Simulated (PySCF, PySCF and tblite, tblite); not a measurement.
**C₅H₈S₂: a path driven as rotation about a bond, and NMR exchange**

Aim: the barrier and rate of rotation about a bond in C₅H₈S₂ (`CC(=S)/C=C(/C)S`), and what it does to NMR lines.

Programs: PySCF 2.14.0 with density-fitted response routines of our own, and tblite 0.8.0. All values are computed, except where a source is named. Atoms count from 0 throughout.

## 1. The molecule as given

15 atoms, charge 0, multiplicity 1; geometry from: force field or distance geometry start.

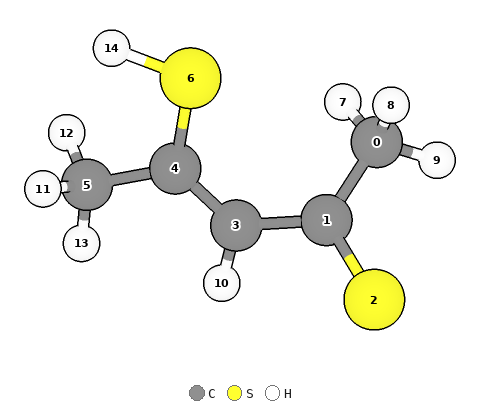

The starting geometry (carbon grey, sulfur yellow, hydrogen white), atoms numbered.

## 2. GFN2-xTB relaxation, start minimum

Job settings and geometry (Å):

```
{"job": {"xc": "GFN2-xTB", "basis": "xTB", "kind": "relax"}, "charge": 0, "multiplicity": 1}
C     -1.935800    -0.804500     1.100900
C     -1.651000    -0.360200    -0.326400
S     -2.919100    -0.071000    -1.367100
C     -0.227900    -0.289400    -0.783000
C      0.775200     0.389100    -0.192300
C      2.153000     0.364500    -0.803000
S      0.557200     1.398800     1.204300
H     -1.042300    -1.189000     1.595900
H     -2.324000     0.040800     1.681600
H     -2.697500    -1.602100     1.109100
H     -0.045800    -0.843300    -1.700200
H      2.464800     1.369100    -1.097800
H      2.878600    -0.022100    -0.067600
H      2.214200    -0.272400    -1.693000
H      1.796000     1.899700     1.316500
```

Started as:

```bash
$ OMP_NUM_THREADS=1 python ens_run.py task.json out
```

One launch serves the whole session.

The log of the run:

```text
step      E/eV     max force
  0    -577.58307    1.474
  1    -577.65871    0.687
  2    -577.68778    0.377
  3    -577.69732    0.250
  4    -577.70827    0.257
  5    -577.71562    0.236
  6    -577.72202    0.211
  7    -577.72629    0.187
  8    -577.72968    0.164
  9    -577.73259    0.169
 10    -577.73587    0.216
 11    -577.73905    0.240
 12    -577.74190    0.178
 13    -577.74475    0.159
 14    -577.74832    0.185
 15    -577.75381    0.322
 16    -577.76231    0.396
 17    -577.77289    0.319
 18    -577.78380    0.280
 19    -577.79570    0.246
 20    -577.80459    0.222
 21    -577.81170    0.211
 22    -577.81821    0.184
 23    -577.82302    0.150
 24    -577.82590    0.126
 25    -577.82789    0.148
 26    -577.83037    0.148
 27    -577.83397    0.118
 28    -577.83765    0.125
 29    -577.84083    0.181
 30    -577.84541    0.204
 31    -577.85097    0.168
 32    -577.85735    0.183
 33    -577.86290    0.180
 34    -577.86809    0.220
 35    -577.87457    0.242
 36    -577.87962    0.293
 37    -577.88564    0.225
 38    -577.88956    0.152
 39    -577.89310    0.138
 40    -577.89572    0.154
 41    -577.90043    0.207
 42    -577.90419    0.190
 43    -577.90773    0.170
 44    -577.91035    0.151
 45    -577.91270    0.103
 46    -577.91454    0.127
 47    -577.91594    0.105
 48    -577.91747    0.096
 49    -577.92004    0.099
 50    -577.92153    0.109
 51    -577.92427    0.120
 52    -577.92606    0.099
 53    -577.92790    0.096
 54    -577.92952    0.113
 55    -577.93074    0.095
 56    -577.93144    0.082
 57    -577.93201    0.087
 58    -577.93265    0.081
 59    -577.93345    0.088
 60    -577.93428    0.076
 61    -577.93492    0.063
 62    -577.93532    0.064
 63    -577.93566    0.057
 64    -577.93602    0.048
 65    -577.93642    0.044
 66    -577.93672    0.047
 67    -577.93700    0.041
 68    -577.93718    0.030
 69    -577.93730    0.023
 70    -577.93740    0.029
 71    -577.93753    0.029
 72    -577.93769    0.031
 73    -577.93786    0.028
 74    -577.93801    0.031
 75    -577.93815    0.026
 76    -577.93827    0.024
 77    -577.93837    0.023
 78    -577.93845    0.021
 79    -577.93852    0.023
 80    -577.93859    0.022
 81    -577.93866    0.020
 82    -577.93871    0.017
 83    -577.93874    0.016
 84    -577.93879    0.017
 85    -577.93886    0.022
 86    -577.93894    0.029
 87    -577.93900    0.023
 88    -577.93905    0.018
 89    -577.93910    0.024
 90    -577.93916    0.027
 91    -577.93925    0.022
 92    -577.93932    0.021
 93    -577.93939    0.024
 94    -577.93947    0.028
 95    -577.93957    0.034
 96    -577.93968    0.031
 97    -577.93975    0.022
 98    -577.93979    0.021
 99    -577.93981    0.021
100    -577.93984    0.017
101    -577.93988    0.014
102    -577.93991    0.014
103    -577.93993    0.016
104    -577.93996    0.016
105    -577.93999    0.014
106    -577.94002    0.013
107    -577.94005    0.011
108    -577.94007    0.012
109    -577.94009    0.011
110    -577.94010    0.007
111    -577.94011    0.005
112    -577.94011    0.006
113    -577.94012    0.006
114    -577.94012    0.005
115    -577.94012    0.003
116    -577.94012    0.003
117    -577.94013    0.004
118    -577.94013    0.004
119    -577.94013    0.003
120    -577.94013    0.002
```

Gain 0.357 eV; displacement 0.61 Å root mean square.

## 3. Relaxed scan, rotation

Job settings and geometry (Å):

```
{"job": {"xc": "GFN2-xTB", "basis": "xTB", "coordinate": [["t", [0, 1, 3, 4], 0.25], ["t", [0, 1, 3, 10], 0.25], ["t", [2, 1, 3, 4], 0.25], ["t", [2, 1, 3, 10], 0.25]], "kind": "drive"}, "charge": 0, "multiplicity": 1}
C     -1.978476    -0.469813     1.069657
C     -1.549702    -0.699937    -0.337222
S     -2.587375    -1.406642    -1.404971
C     -0.255220    -0.326745    -0.805600
C      0.775004     0.259288    -0.157309
C      2.062123     0.565594    -0.851640
S      0.726840     0.720115     1.537566
H     -1.319623    -0.996472     1.761533
H     -1.936127     0.592522     1.314240
H     -2.996229    -0.825194     1.210240
H     -0.089889    -0.557640    -1.851102
H      2.269390     1.635936    -0.818386
H      2.890361     0.045174    -0.369010
H      2.018496     0.254688    -1.892210
H      1.966013     1.217115     1.572302
```

The log of the run:

```text
point  coordinate     E/eV
  0    104.600     -577.91828
  1    119.300     -577.86068
  2    134.200     -577.77726
  3    149.300     -577.68809
  4    164.600     -577.62177
  5    179.900     -577.61374
  6    195.200     -577.62675
  7    210.600     -577.67626
  8    226.000     -577.77249
  9    241.000     -577.89536
 10    255.500     -577.98382
 11    270.000     -578.01847
```

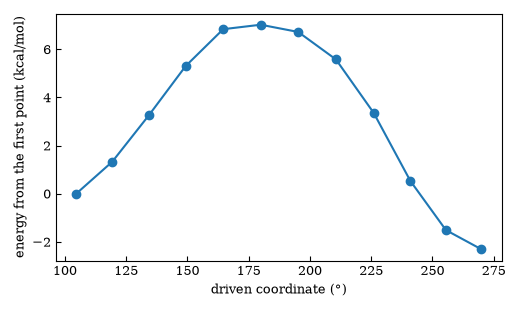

Energy along the scan.

## 4. Nudged elastic band, leg 1

The job, as its differences from that of step 3:

```diff
@@ -1,2 +1,2 @@
-{"job": {"xc": "GFN2-xTB", "basis": "xTB", "coordinate": [["t", [0, 1, 3, 4], 0.25], ["t", [0, 1, 3, 10], 0.25], ["t", [2, 1, 3, 4], 0.25], ["t", [2, 1, 3, 10], 0.25]], "kind": "drive"}, "charge": 0, "multiplicity": 1}
+{"job": {"xc": "GFN2-xTB", "basis": "xTB", "kind": "neb"}, "charge": 0, "multiplicity": 1}
 C     -1.978476    -0.469813     1.069657
```

The log of the run:

```text
image   E - E0 / eV
  0       0.0000
  1       0.0967
  2       0.2935
  3       0.3252
  4       0.1846
  5      -0.0455
  6      -0.0913
```

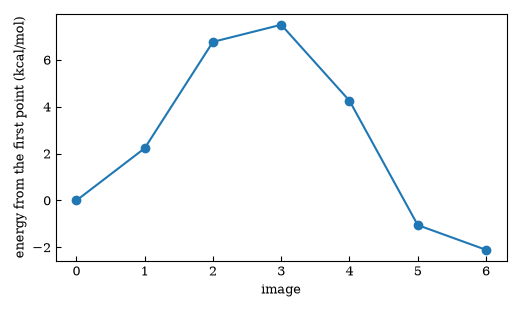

Energy along the band.

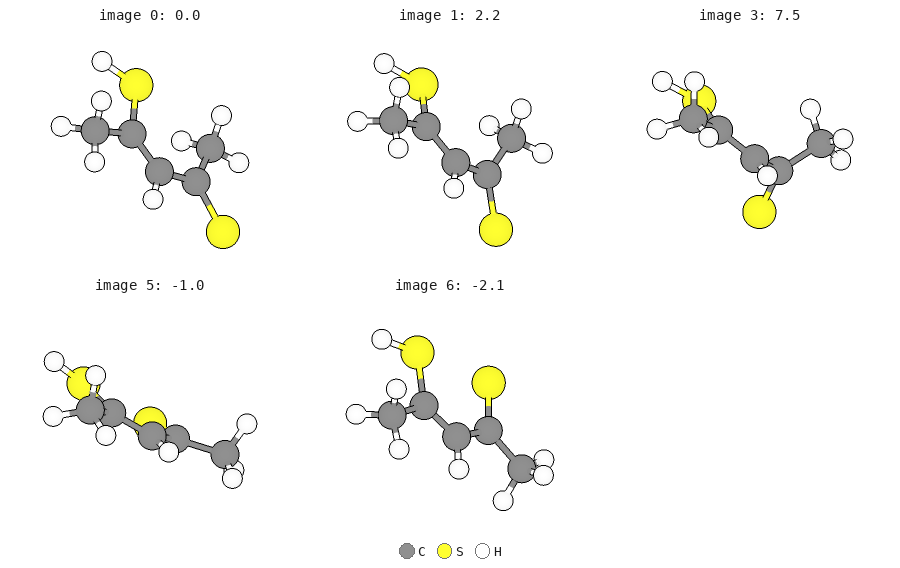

Images along the band, with energies in kcal/mol.

## 5. Saddle search, leg 1

Job settings and geometry (Å):

```
{"job": {"xc": "GFN2-xTB", "basis": "xTB", "kind": "saddle"}, "charge": 0, "multiplicity": 1}
C     -2.361052    -0.125165     0.741108
C     -1.339651    -0.917383     0.003547
S     -1.377663    -2.541240    -0.059873
C     -0.276034    -0.166195    -0.676429
C      0.923398     0.078785    -0.157389
C      2.018322     0.808326    -0.862143
S      1.272967    -0.442920     1.505142
H     -1.905072     0.251608     1.659263
H     -2.679480     0.736057     0.155165
H     -3.218287    -0.740485     1.001996
H     -0.509140     0.171336    -1.678733
H      2.312605     1.692358    -0.296911
H      2.892493     0.166228    -0.971121
H      1.690890     1.116606    -1.852211
H      2.555704    -0.087916     1.488589
```

The log of the run:

```text
step      E/eV     max force
  0    -577.61493   0.0489
  1    -577.61622   0.1505
  2    -577.61626   0.0430
  3    -577.61694   0.0707
  4    -577.61728   0.0260
  5    -577.61737   0.0264
  6    -577.61743   0.0014
lowest wavenumbers (cm-1): -64.1 99.7 102.5 116.4 150.8 172.9
```

Point group C1; 1 imaginary mode, 64i cm⁻¹, carried by C0, S2, S6. Steps downhill from it reached both ends.

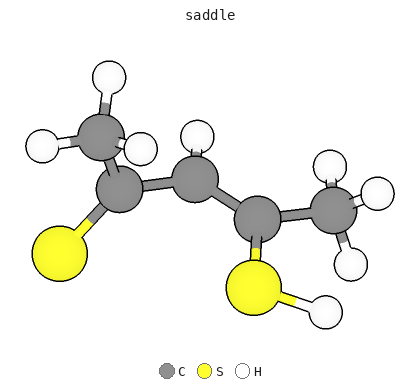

The saddle point.

## 6. Shieldings, start: PBE0/pcSseg-1

Job settings and geometry (Å):

```
{"job": {"kind": "nmr", "xc": "PBE0", "basis": "pcSseg-1", "pop": false}, "charge": 0, "multiplicity": 1}
C     -1.978476    -0.469813     1.069657
C     -1.549702    -0.699937    -0.337222
S     -2.587375    -1.406642    -1.404971
C     -0.255220    -0.326745    -0.805600
C      0.775004     0.259288    -0.157309
C      2.062123     0.565594    -0.851640
S      0.726840     0.720115     1.537566
H     -1.319623    -0.996472     1.761533
H     -1.936127     0.592522     1.314240
H     -2.996229    -0.825194     1.210240
H     -0.089889    -0.557640    -1.851102
H      2.269390     1.635936    -0.818386
H      2.890361     0.045174    -0.369010
H      2.018496     0.254688    -1.892210
H      1.966013     1.217115     1.572302
```

The log of the run:

```text
coarse grid: 13640 points
cycle   1  E = -991.0113605167  dE =  9.056e-01  |g| = 4.320e-01  |ddm| = 3.747e+00
cycle   2  E = -990.9096215442  dE =  1.017e-01  |g| = 7.290e-01  |ddm| = 1.629e+00
cycle   3  E = -991.0680471755  dE = -1.584e-01  |g| = 1.653e-01  |ddm| = 1.190e+00
cycle   4  E = -991.0752958470  dE = -7.249e-03  |g| = 4.509e-02  |ddm| = 2.449e-01
cycle   5  E = -991.0758193388  dE = -5.235e-04  |g| = 1.906e-02  |ddm| = 9.150e-02
cycle   6  E = -991.0759132820  dE = -9.394e-05  |g| = 5.163e-03  |ddm| = 2.654e-02
cycle   7  E = -991.0759192670  dE = -5.985e-06  |g| = 2.288e-03  |ddm| = 7.523e-03
final grid: 122512 points
cycle   8  E = -991.1234291735  dE = -2.703e-05  |g| = 1.120e-02  |ddm| = 4.460e-02
cycle   9  E = -991.1233555178  dE =  7.366e-05  |g| = 1.930e-02  |ddm| = 3.438e-02
cycle  10  E = -991.1234591784  dE = -1.037e-04  |g| = 3.109e-03  |ddm| = 2.683e-02
cycle  11  E = -991.1234620249  dE = -2.846e-06  |g| = 3.365e-04  |ddm| = 4.468e-03
cycle  12  E = -991.1234620468  dE = -2.191e-08  |g| = 1.726e-04  |ddm| = 6.019e-04
cycle  13  E = -991.1234620537  dE = -6.913e-09  |g| = 5.621e-05  |ddm| = 2.232e-04
cycle  14  E = -991.1234620545  dE = -7.822e-10  |g| = 2.083e-05  |ddm| = 9.532e-05
converged SCF energy = -991.1234620545

GIAO shielding tensors (ppm)
atom      isotropic    diamagn.    paramagn.     s11        s22        s33       span
  0 C      145.492     249.141    -103.649    127.328    135.149    173.999     46.671
  1 C      -61.540     257.183    -318.724   -220.838   -110.395    146.612    367.450
  2 S     -554.696    1056.090   -1610.786  -1801.605   -308.796    446.312   2247.918
  3 C       43.932     251.742    -207.810    -43.197     64.702    110.292    153.488
  4 C       39.176     264.702    -225.527    -54.528     27.104    144.951    199.479
  5 C      153.390     247.139     -93.749    123.342    147.538    189.289     65.947
  6 S      447.317    1057.409    -610.092    259.372    419.868    662.710    403.338
  7 H       28.518      29.746      -1.229     24.075     30.654     30.823      6.748
  8 H       28.506      29.751      -1.245     24.046     30.686     30.786      6.739
  9 H       28.155      28.639      -0.484     23.950     28.351     32.163      8.213
 10 H       24.237      33.410      -9.173     20.488     21.086     31.135     10.647
 11 H       29.359      29.166       0.193     25.613     28.275     34.190      8.576
 12 H       29.355      29.163       0.192     25.610     28.266     34.188      8.578
 13 H       29.658      30.055      -0.397     24.892     28.010     36.070     11.178
 14 H       27.948      30.862      -2.914     22.003     27.632     34.209     12.206
```

Run time: 19 s. Hardware: 1 thread of AMD EPYC 7B13, shared host; peak memory 0.79 GiB.

Key values: HOMO -6.05 eV, LUMO -2.31 eV; dipole 5.04 D.

[end of part 1 of 2]
